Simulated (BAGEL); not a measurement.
# C2H5B (SMILES BC=C): levels of theory compared

Wanted: a comparison of 4 runs (B3LYP/6-31G*, B3LYP/6-311+G**, PBE0/6-311+G**, RI-MP2/6-311+G**) of C2H5B. 

The results are computed with BAGEL 1.2.2.

2 further runs of the same task are left out: 2 set aside as unsound or not needed.

## 1. Starting point

C2H5B has 8 atoms, charge 0, and is taken as a singlet. SMILES: `BC=C`. Geometry: relaxed at PBE0-D4/def2-TZVP.

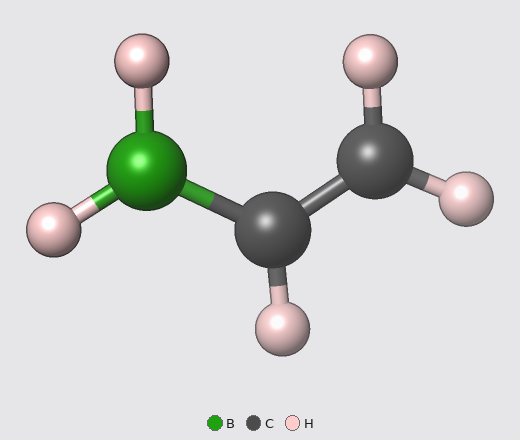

The structure, seen from a chosen angle (boron green, carbon dark grey, hydrogen pink).

## 2. A single-point energy at B3LYP/6-31G(d) (density fitting with qzvpp-jkfit, spherical functions) (run 1)

Input file dft.json:

```json
{ "bagel": [

{
  "title": "molecule",
  "basis": "6-31gs.json",
  "df_basis": "qzvpp-jkfit",
  "angstrom": "true",
  "geometry": [
    { "atom": "B", "xyz": [      -0.619200,       0.876300,      -0.693900 ] },
    { "atom": "C", "xyz": [       0.322000,       0.273500,       0.357500 ] },
    { "atom": "C", "xyz": [       0.459500,      -1.054300,       0.465500 ] },
    { "atom": "H", "xyz": [      -1.226400,       0.135900,      -1.414800 ] },
    { "atom": "H", "xyz": [      -0.762800,       2.058300,      -0.813400 ] },
    { "atom": "H", "xyz": [       0.897400,       0.899500,       1.037300 ] },
    { "atom": "H", "xyz": [      -0.092700,      -1.722500,      -0.189400 ] },
    { "atom": "H", "xyz": [       1.114300,      -1.523800,       1.195500 ] }
  ]
},

{ "title": "ks", "xc_func": "b3lyp", "charge": 0 },

{ "title": "print", "file": "orbitals.molden", "orbitals": "true" }

]}
```

The basis set 6-31G* is read from a file made from the Basis Set Exchange's data (not shown).

The run is started by

```sh
$ BAGEL_NUM_THREADS=1 BAGEL dft.json > dft.out
```

Log:

```text
* using 1 threads per process

  ===============================================================
  ===============================================================

  *** Geometry ***

  { "atom" : "B", "xyz" : [     -1.170118,      1.655967,     -1.311281 ] },
  { "atom" : "C", "xyz" : [      0.608492,      0.516840,      0.675577 ] },
  { "atom" : "C", "xyz" : [      0.868329,     -1.992338,      0.879668 ] },
  { "atom" : "H", "xyz" : [     -2.317560,      0.256814,     -2.673585 ] },
  { "atom" : "H", "xyz" : [     -1.441483,      3.889623,     -1.537103 ] },
  { "atom" : "H", "xyz" : [      1.695840,      1.699809,      1.960213 ] },
  { "atom" : "H", "xyz" : [     -0.175178,     -3.255053,     -0.357914 ] },
  { "atom" : "H", "xyz" : [      2.105722,     -2.879565,      2.259168 ] },

  Number of auxiliary basis functions:      315

  Since a DF basis is specified, we compute 2- and 3-index integrals:
    o Being stored without compression. Storage requirement is 0.007 GB

  Number of basis functions:       52
  Number of electrons      :       22

    * METHOD: MOLECULE                             0.13

  *** Kohn-Sham DFT ***

    * Removing 13172 points whose weight is below 1.00e-10
    * Grid points: 106076

  === Nuclear Repulsion ===
    58.0874422087

       - DIIS with orbital gradients will be used.

  === KS iteration (b3lyp / 6-31gs.json) ===
      0        -81.20530637          0.16899467           0.25
      1        -70.87901432          0.17309201           0.25
      2        -83.14971680          0.20760576           0.25
      3        -97.16193298          0.10145739           0.25
      4       -103.14744112          0.06323931           0.25
      5       -103.83759087          0.03097741           0.25
      6       -103.98815302          0.01394052           0.25
      7       -104.02540459          0.00281820           0.25
      8       -104.02679831          0.00127528           0.25
      9       -104.02718409          0.00035916           0.25
     10       -104.02721540          0.00005894           0.25
     11       -104.02721620          0.00000593           0.25
     12       -104.02721620          0.00000516           0.25
     13       -104.02721621          0.00000076           0.25
     14       -104.02721621          0.00000009           0.25
     15       -104.02721621          0.00000004           0.25
     16       -104.02721621          0.00000001           0.25
    * SCF iteration converged.

    * Permanent dipole moment:
           (   -0.275231,     0.366919,    -0.300582) a.u.

    * METHOD: KS                                   4.81

    * METHOD: PRINT                                0.01

  ===============================================================
```

It took 5.1 s on 1 thread of Arm Neoverse N1, shared host; peak memory 0.26 GiB.

## 3. A single-point energy at B3LYP/6-311+G(d,p) (density fitting with qzvpp-jkfit) (run 2)

Input file job.json:

```json
{ "bagel": [

{
  "title": "molecule",
  "basis": "6-311+gss.json",
  "df_basis": "qzvpp-jkfit",
  "angstrom": "true",
  "geometry": [
    { "atom": "B", "xyz": [   -0.619200,    0.876300,   -0.693900 ] },
    { "atom": "C", "xyz": [    0.322000,    0.273500,    0.357500 ] },
    { "atom": "C", "xyz": [    0.459500,   -1.054300,    0.465500 ] },
    { "atom": "H", "xyz": [   -1.226400,    0.135900,   -1.414800 ] },
    { "atom": "H", "xyz": [   -0.762800,    2.058300,   -0.813400 ] },
    { "atom": "H", "xyz": [    0.897400,    0.899500,    1.037300 ] },
    { "atom": "H", "xyz": [   -0.092700,   -1.722500,   -0.189400 ] },
    { "atom": "H", "xyz": [    1.114300,   -1.523800,    1.195500 ] }
  ]
},
{ "title": "ks", "xc_func": "b3lyp" },
{ "title": "print", "file": "orbitals.molden", "orbitals": "true" }

]}
```

The basis set 6-311+G** is read from a file made from the Basis Set Exchange's data (not shown).

The run is started by

```sh
$ BAGEL_NUM_THREADS=1 BAGEL job.json > job.out
```

Log:

```text
* using 1 threads per process

  ===============================================================
  ===============================================================

  *** Geometry ***

  { "atom" : "B", "xyz" : [     -1.170118,      1.655967,     -1.311281 ] },
  { "atom" : "C", "xyz" : [      0.608492,      0.516840,      0.675577 ] },
  { "atom" : "C", "xyz" : [      0.868329,     -1.992338,      0.879668 ] },
  { "atom" : "H", "xyz" : [     -2.317560,      0.256814,     -2.673585 ] },
  { "atom" : "H", "xyz" : [     -1.441483,      3.889623,     -1.537103 ] },
  { "atom" : "H", "xyz" : [      1.695840,      1.699809,      1.960213 ] },
  { "atom" : "H", "xyz" : [     -0.175178,     -3.255053,     -0.357914 ] },
  { "atom" : "H", "xyz" : [      2.105722,     -2.879565,      2.259168 ] },

  Number of auxiliary basis functions:      315

  Since a DF basis is specified, we compute 2- and 3-index integrals:
    o Being stored without compression. Storage requirement is 0.023 GB

  Number of basis functions:       96
  Number of electrons      :       22

    * METHOD: MOLECULE                             0.19

  *** Kohn-Sham DFT ***

    * Removing 13172 points whose weight is below 1.00e-10
    * Grid points: 106076

  === Nuclear Repulsion ===
    58.0874422087

       - DIIS with orbital gradients will be used.

  === KS iteration (b3lyp / 6-311+gss.json) ===
      0        -69.50071351          0.19091106           0.41
      1        -72.25365740          0.14251038           0.41
      2        -82.27161680          0.17597270           0.41
      3        -97.05725576          0.08821825           0.41
      4       -103.43154549          0.04782737           0.42
      5       -103.50197672          0.04597852           0.42
      6       -103.87709179          0.02507809           0.41
      7       -104.01867214          0.01227866           0.41
      8       -104.05960653          0.00159665           0.41
      9       -104.06033311          0.00036589           0.41
     10       -104.06037445          0.00007085           0.42
     11       -104.06037556          0.00001775           0.41
     12       -104.06037565          0.00000227           0.41
     13       -104.06037565          0.00000063           0.41
     14       -104.06037565          0.00000068           0.41
     15       -104.06037565          0.00000004           0.42
     16       -104.06037565          0.00000001           0.42
     17       -104.06037565          0.00000001           0.42
    * SCF iteration converged.

    * Permanent dipole moment:
           (   -0.258805,     0.354879,    -0.282237) a.u.

    * METHOD: KS                                   8.35

    * METHOD: PRINT                                0.04

  ===============================================================
```

Wall time 9 s (1 thread of Arm Neoverse N1, shared host); peak memory 0.46 GiB.

Run 3 isn't shown in full; the table further down has it.

## 4. The energy at RI-MP2/6-311+G(d,p) (density fitting with qzvpp-jkfit) (run 4)

Input file input.json:

```json
{ "bagel" : [

{
  "title" : "molecule",
  "basis" : "6-311+gss.json",
  "df_basis" : "qzvpp-jkfit",
  "angstrom" : "true",
  "geometry" : [
    { "atom" : "B", "xyz" : [   -0.619200,    0.876300,   -0.693900 ] },
    { "atom" : "C", "xyz" : [    0.322000,    0.273500,    0.357500 ] },
    { "atom" : "C", "xyz" : [    0.459500,   -1.054300,    0.465500 ] },
    { "atom" : "H", "xyz" : [   -1.226400,    0.135900,   -1.414800 ] },
    { "atom" : "H", "xyz" : [   -0.762800,    2.058300,   -0.813400 ] },
    { "atom" : "H", "xyz" : [    0.897400,    0.899500,    1.037300 ] },
    { "atom" : "H", "xyz" : [   -0.092700,   -1.722500,   -0.189400 ] },
    { "atom" : "H", "xyz" : [    1.114300,   -1.523800,    1.195500 ] }
  ]
},
{ "title" : "hf" },
{ "title" : "mp2", "ncore" : 3 }

]}
```

The basis set 6-311+G** is read from a file made from the Basis Set Exchange's data (not shown).

The run is started by

```sh
$ BAGEL_NUM_THREADS=1 BAGEL input.json > input.out
```

Log:

```text
* using 1 threads per process

  ===============================================================
  ===============================================================

  *** Geometry ***

  { "atom" : "B", "xyz" : [     -1.170118,      1.655967,     -1.311281 ] },
  { "atom" : "C", "xyz" : [      0.608492,      0.516840,      0.675577 ] },
  { "atom" : "C", "xyz" : [      0.868329,     -1.992338,      0.879668 ] },
  { "atom" : "H", "xyz" : [     -2.317560,      0.256814,     -2.673585 ] },
  { "atom" : "H", "xyz" : [     -1.441483,      3.889623,     -1.537103 ] },
  { "atom" : "H", "xyz" : [      1.695840,      1.699809,      1.960213 ] },
  { "atom" : "H", "xyz" : [     -0.175178,     -3.255053,     -0.357914 ] },
  { "atom" : "H", "xyz" : [      2.105722,     -2.879565,      2.259168 ] },

  Number of auxiliary basis functions:      315

  Since a DF basis is specified, we compute 2- and 3-index integrals:
    o Being stored without compression. Storage requirement is 0.023 GB

  Number of basis functions:       96
  Number of electrons      :       22

    * METHOD: MOLECULE                             0.19

  *** RHF ***

  === Nuclear Repulsion ===
    58.0874422087

      * DIIS with orbital gradients will be used.

  === RHF iteration (6-311+gss.json) ===
      0       -103.14872055          0.02343215           0.03
      1       -103.28569425          0.01090219           0.04
      2       -103.31540447          0.00162802           0.04
      3       -103.31659787          0.00021400           0.04
      4       -103.31661433          0.00008388           0.04
      5       -103.31661746          0.00002458           0.04
      6       -103.31661780          0.00000673           0.04
      7       -103.31661783          0.00000216           0.04
      8       -103.31661784          0.00000070           0.04
      9       -103.31661784          0.00000026           0.04
     10       -103.31661784          0.00000011           0.04
     11       -103.31661784          0.00000003           0.04
     12       -103.31661784          0.00000001           0.04
    * SCF iteration converged.

    * Permanent dipole moment:
           (   -0.214030,     0.346570,    -0.231527) a.u.

    * METHOD: HF                                   0.60

  *** RHF ***

  === Nuclear Repulsion ===
    58.0874422087

      * DIIS with orbital gradients will be used.

  === RHF iteration (6-311+gss.json) ===
      0       -103.31661784          0.00000000           0.03
    * SCF iteration converged.

    * Permanent dipole moment:
           (   -0.214030,     0.346571,    -0.231527) a.u.

  === DF-MP2 calculation ===

    * freezing 3 orbitals
    * 3-index integral transformation done
    * assembly done

      MP2 correlation energy:   -0.3695453931      0.03

      MP2 total energy:       -103.6861632291

    * METHOD: MP2                                  0.12

  ===============================================================
```

Wall time 1.1 s (1 thread of Arm Neoverse N1, shared host); peak memory 0.087 GiB.

## 5. The series

| run | level | frozen core orbitals | energy (Eh) | dipole moment (D) | HOMO energy (eV) | LUMO energy (eV) | wall time |
| --- | --- | --- | --- | --- | --- | --- | --- |
| 1 | B3LYP/6-31G* (density fitting with qzvpp-jkfit, spherical functions) | – | -104.027216 | 1.39 | -7.96 | -1.88 | 5.1 s |
| 2 | B3LYP/6-311+G** (density fitting with qzvpp-jkfit) | – | -104.060376 | 1.33 | -8.27 | -2.32 | 9 s |
| 3 | PBE0/6-311+G** (density fitting with qzvpp-jkfit) | – | -103.904642 | 1.33 | -8.51 | -2.11 | 8.1 s |
| 4 | RI-MP2/6-311+G** (density fitting with qzvpp-jkfit) | 3 | -103.686163 | – | – | – | 1.1 s |

## 6. Summary of results

| quantity | value |
| --- | --- |
| run 4: total energy | -103.68616 Eh |
| run 4: correlation energy (3 core orbitals frozen) | -369.5 mEh |

**Reading.** Over runs 1, 2, 3 the dipole moment (its size) runs from 1.33 D (B3LYP/6-311+G**) to 1.39 D (B3LYP/6-31G*). Over runs 1, 2, 3 the HOMO–LUMO gap runs from 5.96 eV (B3LYP/6-311+G**) to 6.40 eV (PBE0/6-311+G**). Totals of different functionals can't be ranked against each other. All runs together took 23 s, the longest 9 s.
